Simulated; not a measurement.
# Molecular dynamics, with input and output: Si4H9ClO3 (part 1 of 2)

System: Si4H9ClO3.
Method: RKS PBE/STO-3G.

One setting was made poor on purpose. It belongs to a series of runs on one base structure; here: dynamics from the last frame of an earlier run. Figures and captions count atoms from 1; the log counts them from 0 in places.

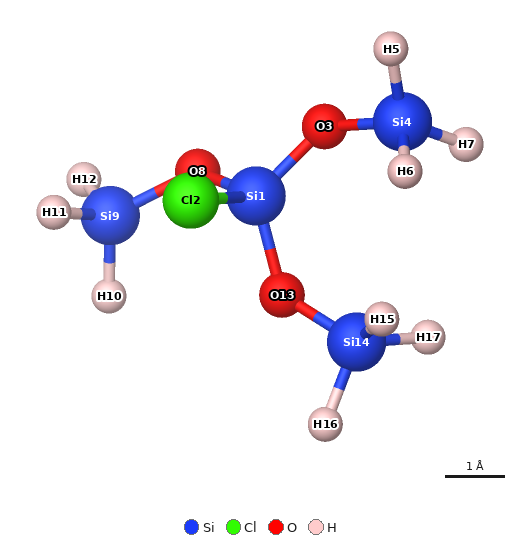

Fig. 1: The structure as given in the input (ball-and-stick view, seen at a tilt; atoms are numbered from 1 in the order of the input). Bond lengths as drawn: Cl–Si 2.13 Å, H–Si 1.40 to 1.52 Å and O–Si 1.68 to 1.76 Å.

**Summary**

```csv
quantity,value
outcome,finished
mean temperature over the second half,447 K
trajectory,"40 steps, 80 fs"
ensemble,nvt_nose_hoover
temperature in the input,400.0 K
time step,2.0 fs
potential energy (last step),−49708.0183 eV
mean-field energy (last step),−49708.0183 eV
largest force (length of the vector) (last step),3.539 eV/Å
hardware,"1 thread of Arm Neoverse V1, 24 GiB of memory available, shared host"
wall time,4.6 min
peak memory,0.13 GiB
```

**Remarks**

A deliberately poor setting: time step. So short a trajectory is not equilibrated.

**Input**
```yaml
crystal:
  periodic: [false, false, false]
  atoms:
    - { symbol: Si, position_ang: [-0.226491, -0.104012, -0.33378] }
    - { symbol: Cl, position_ang: [-0.231158, 0.375367, 1.745293] }
    - { symbol: O, position_ang: [1.280075, -0.283386, -1.047008] }
    - { symbol: Si, position_ang: [2.420094, -1.481304, -0.53608] }
    - { symbol: H, position_ang: [3.566738, -0.721934, 0.032874] }
    - { symbol: H, position_ang: [2.207083, -2.257797, 0.718594] }
    - { symbol: H, position_ang: [2.375234, -2.398374, -1.660809] }
    - { symbol: O, position_ang: [-0.865677, 1.168282, -1.219448] }
    - { symbol: Si, position_ang: [-2.387424, 1.963282, -0.949615] }
    - { symbol: H, position_ang: [-3.637678, 1.239721, -1.122342] }
    - { symbol: H, position_ang: [-2.446467, 2.534614, 0.428101] }
    - { symbol: H, position_ang: [-2.584962, 2.92971, -2.063292] }
    - { symbol: O, position_ang: [-1.378729, -1.439962, -0.341598] }
    - { symbol: Si, position_ang: [-1.080158, -3.064808, 0.037354] }
    - { symbol: H, position_ang: [-0.10183, -3.406672, 0.985275] }
    - { symbol: H, position_ang: [-2.4531, -3.498959, 0.494784] }
    - { symbol: H, position_ang: [-0.696885, -3.796319, -1.242378] }
basis:
  gaussian: { orbitals: STO-3G }
hamiltonian:
  xc: pbe
md:
  timestep: 2.0
  n_steps: 40
  ensemble: nvt_nose_hoover
  temperature: 400.0
  initial_velocities: maxwell_boltzmann
  seed: 623961
```

Run as:
```bash
dft run input.yaml --threads 1 --pin off --max-ram 2048MiB --backend cpu --events-out ev --progress --plain --runs-dir out
```

**The program's output**
```
Engine: dft, aarch64-unknown-linux-gnu
Functional definition: PBE
  parameter kappa = 0.804
  parameter beta = 0.06672455060314922
  exchange = pbe_x(kappa = kappa, mu = beta*pi^2/3)
  correlation = pbe_c(beta = beta)
927 factors; integrals over basis functions are off by at most 8.7e-6 eV
mean field evaluation 1: about -49698.9527 eV, gradient 5.2e1 eV
mean field evaluation 2: about -49683.8017 eV, gradient 9.0e1 eV
mean field evaluation 4: about -49707.9818 eV, gradient 3.8e0 eV
mean field evaluation 8: about -49707.9508 eV, gradient 2.1e-1 eV
mean field evaluation 16: about -49707.9510 eV, gradient 4.9e-5 eV
mean field -49707.95099624 eV, -1826.7335058524 hartree, gradient 4.9e-5 eV, S^2 0.000000; 0 other end points of the search recorded, 0 dependent functions left out
the calculation of the forces begins
reference -49707.95102836 eV, -1826.7335070328 hartree; 53, 53 occupied and 16, 16 virtual orbitals, 927 factors
md step     0: t =     0.00 fs  T =   400.0 K  F+E_penalty+E_count = -49707.95099624 eV  E_kin = 0.775560 eV  conserved = -49707.17543624 eV  (25 SCF iters)
these checks for a lower state are left out or cut short: starts, cluster_reference, orbital_swaps, neighbouring_geometries, increment
927 factors; integrals over basis functions are off by at most 8.9e-6 eV
mean field -49707.95147259 eV, -1826.7335233580 hartree, gradient 1.4e-5 eV, S^2 0.000000; 0 other end points of the search recorded, 0 dependent functions left out
[... from here on the field's lines of each further geometry are left out, up to the last ...]
md step     1: t =     2.00 fs  T =   400.1 K  F+E_penalty+E_count = -49707.95147259 eV  E_kin = 0.775789 eV  conserved = -49707.17568309 eV  (28 SCF iters)
md step     2: t =     4.00 fs  T =   440.5 K  F+E_penalty+E_count = -49708.02987824 eV  E_kin = 0.854106 eV  conserved = -49707.17576389 eV  (28 SCF iters)
md step     3: t =     6.00 fs  T =   494.7 K  F+E_penalty+E_count = -49708.14749842 eV  E_kin = 0.959136 eV  conserved = -49707.18826626 eV  (28 SCF iters)
md step     4: t =     8.00 fs  T =   506.6 K  F+E_penalty+E_count = -49708.16468974 eV  E_kin = 0.982265 eV  conserved = -49707.18206175 eV  (28 SCF iters)
md step     5: t =    10.00 fs  T =   480.6 K  F+E_penalty+E_count = -49708.11697697 eV  E_kin = 0.931809 eV  conserved = -49707.18434802 eV  (28 SCF iters)
md step     6: t =    12.00 fs  T =   419.3 K  F+E_penalty+E_count = -49707.99527719 eV  E_kin = 0.812895 eV  conserved = -49707.18101340 eV  (27 SCF iters)
md step     7: t =    14.00 fs  T =   354.8 K  F+E_penalty+E_count = -49707.86342787 eV  E_kin = 0.688010 eV  conserved = -49707.17354447 eV  (28 SCF iters)
md step     8: t =    16.00 fs  T =   333.3 K  F+E_penalty+E_count = -49707.82241102 eV  E_kin = 0.646303 eV  conserved = -49707.17383838 eV  (28 SCF iters)
md step     9: t =    18.00 fs  T =   369.1 K  F+E_penalty+E_count = -49707.89526023 eV  E_kin = 0.715553 eV  conserved = -49707.17711497 eV  (28 SCF iters)
md step    10: t =    20.00 fs  T =   437.2 K  F+E_penalty+E_count = -49708.03321424 eV  E_kin = 0.847724 eV  conserved = -49707.18256646 eV  (28 SCF iters)
md step    11: t =    22.00 fs  T =   493.3 K  F+E_penalty+E_count = -49708.14340190 eV  E_kin = 0.956529 eV  conserved = -49707.18349892 eV  (28 SCF iters)
md step    12: t =    24.00 fs  T =   508.0 K  F+E_penalty+E_count = -49708.18042108 eV  E_kin = 0.984967 eV  conserved = -49707.19142268 eV  (27 SCF iters)
md step    13: t =    26.00 fs  T =   463.2 K  F+E_penalty+E_count = -49708.08129796 eV  E_kin = 0.898077 eV  conserved = -49707.17836236 eV  (28 SCF iters)
md step    14: t =    28.00 fs  T =   417.0 K  F+E_penalty+E_count = -49707.99743117 eV  E_kin = 0.808552 eV  conserved = -49707.18315782 eV  (28 SCF iters)
md step    15: t =    30.00 fs  T =   376.4 K  F+E_penalty+E_count = -49707.91586237 eV  E_kin = 0.729817 eV  conserved = -49707.17951429 eV  (28 SCF iters)
md step    16: t =    32.00 fs  T =   341.6 K  F+E_penalty+E_count = -49707.84819471 eV  E_kin = 0.662232 eV  conserved = -49707.17872504 eV  (28 SCF iters)
md step    17: t =    34.00 fs  T =   345.3 K  F+E_penalty+E_count = -49707.84611446 eV  E_kin = 0.669455 eV  conserved = -49707.16881451 eV  (28 SCF iters)
md step    18: t =    36.00 fs  T =   411.8 K  F+E_penalty+E_count = -49707.99464889 eV  E_kin = 0.798434 eV  conserved = -49707.18776465 eV  (26 SCF iters)
md step    19: t =    38.00 fs  T =   460.7 K  F+E_penalty+E_count = -49708.08160444 eV  E_kin = 0.893166 eV  conserved = -49707.17926770 eV  (28 SCF iters)
md step    20: t =    40.00 fs  T =   494.3 K  F+E_penalty+E_count = -49708.15977496 eV  E_kin = 0.958440 eV  conserved = -49707.19126036 eV  (28 SCF iters)
md step    21: t =    42.00 fs  T =   480.0 K  F+E_penalty+E_count = -49708.12440818 eV  E_kin = 0.930581 eV  conserved = -49707.18265636 eV  (28 SCF iters)
md step    22: t =    44.00 fs  T =   440.8 K  F+E_penalty+E_count = -49708.05450756 eV  E_kin = 0.854673 eV  conserved = -49707.18748196 eV  (28 SCF iters)
md step    23: t =    46.00 fs  T =   387.5 K  F+E_penalty+E_count = -49707.93779081 eV  E_kin = 0.751329 eV  conserved = -49707.17297263 eV  (28 SCF iters)
md step    24: t =    48.00 fs  T =   381.5 K  F+E_penalty+E_count = -49707.92904400 eV  E_kin = 0.739734 eV  conserved = -49707.17476460 eV  (28 SCF iters)
md step    25: t =    50.00 fs  T =   430.5 K  F+E_penalty+E_count = -49708.03077370 eV  E_kin = 0.834785 eV  conserved = -49707.18033497 eV  (27 SCF iters)
md step    26: t =    52.00 fs  T =   483.2 K  F+E_penalty+E_count = -49708.14231769 eV  E_kin = 0.936901 eV  conserved = -49707.18844572 eV  (28 SCF iters)
md step    27: t =    54.00 fs  T =   491.1 K  F+E_penalty+E_count = -49708.15483897 eV  E_kin = 0.952191 eV  conserved = -49707.18411085 eV  (28 SCF iters)
md step    28: t =    56.00 fs  T =   481.8 K  F+E_penalty+E_count = -49708.13639289 eV  E_kin = 0.934073 eV  conserved = -49707.18203249 eV  (28 SCF iters)
md step    29: t =    58.00 fs  T =   459.3 K  F+E_penalty+E_count = -49708.10117517 eV  E_kin = 0.890539 eV  conserved = -49707.18848905 eV  (28 SCF iters)
md step    30: t =    60.00 fs  T =   397.8 K  F+E_penalty+E_count = -49707.97080184 eV  E_kin = 0.771206 eV  conserved = -49707.17564345 eV  (26 SCF iters)
md step    31: t =    62.00 fs  T =   363.6 K  F+E_penalty+E_count = -49707.90465795 eV  E_kin = 0.704917 eV  conserved = -49707.17416041 eV  (28 SCF iters)
md step    32: t =    64.00 fs  T =   391.6 K  F+E_penalty+E_count = -49707.96083936 eV  E_kin = 0.759315 eV  conserved = -49707.17434919 eV  (27 SCF iters)
md step    33: t =    66.00 fs  T =   449.9 K  F+E_penalty+E_count = -49708.09459165 eV  E_kin = 0.872359 eV  conserved = -49707.19326202 eV  (27 SCF iters)
md step    34: t =    68.00 fs  T =   472.7 K  F+E_penalty+E_count = -49708.11919246 eV  E_kin = 0.916598 eV  conserved = -49707.17154527 eV  (27 SCF iters)
md step    35: t =    70.00 fs  T =   516.8 K  F+E_penalty+E_count = -49708.22628775 eV  E_kin = 1.002026 eV  conserved = -49707.19080260 eV  (28 SCF iters)
md step    36: t =    72.00 fs  T =   520.3 K  F+E_penalty+E_count = -49708.23112431 eV  E_kin = 1.008868 eV  conserved = -49707.18600674 eV  (28 SCF iters)
md step    37: t =    74.00 fs  T =   473.0 K  F+E_penalty+E_count = -49708.13760972 eV  E_kin = 0.917062 eV  conserved = -49707.18136511 eV  (26 SCF iters)
md step    38: t =    76.00 fs  T =   430.3 K  F+E_penalty+E_count = -49708.04824803 eV  E_kin = 0.834214 eV  conserved = -49707.17201027 eV  (28 SCF iters)
md step    39: t =    78.00 fs  T =   424.2 K  F+E_penalty+E_count = -49708.05700690 eV  E_kin = 0.822555 eV  conserved = -49707.18963329 eV  (28 SCF iters)
the calculation of the forces begins
reference -49708.01826033 eV, -1826.7359777623 hartree; 53, 53 occupied and 16, 16 virtual orbitals, 930 factors
930 factors; integrals over basis functions are off by at most 2.3e-5 eV
mean field -49708.01822893 eV, -1826.7359766082 hartree, gradient 1.6e-5 eV, S^2 0.000000; 1 other end points of the search recorded, 0 dependent functions left out
the calculation of the forces begins
reference -49708.01826033 eV, -1826.7359777623 hartree; 53, 53 occupied and 16, 16 virtual orbitals, 930 factors
md step    40: t =    80.00 fs  T =   414.5 K  F+E_penalty+E_count = -49708.01822893 eV  E_kin = 0.803762 eV  conserved = -49707.16681771 eV  (26 SCF iters)
```

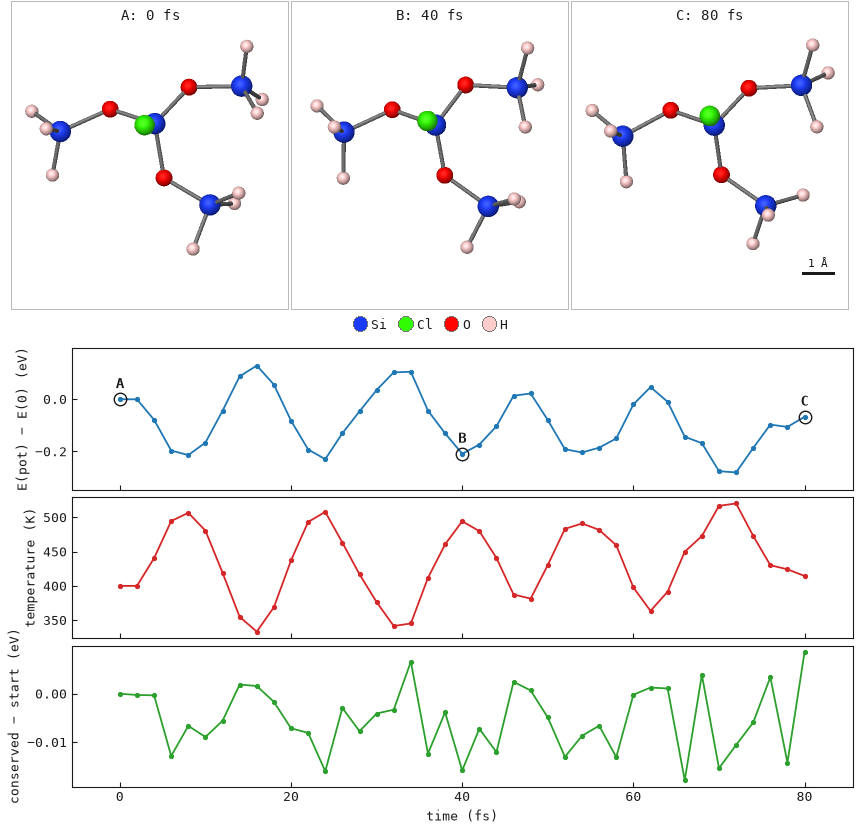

Fig. 2: Frames of the molecular dynamics (ball-and-stick, seen at a tilt) above the curves, on which the letters mark them. The trajectory kept here has 41 frames over 80 fs. The temperature starts at 400 K, ranges from 333 to 520 K and averages 447 K over the second half. The potential energy ends 0.067 eV below its first value. The conserved quantity stays within 0.026 eV. After an unweighted best fit of the last frame on the first, the root-mean-square displacement is 0.53 Å, and H15 has moved furthest (1.28 Å).
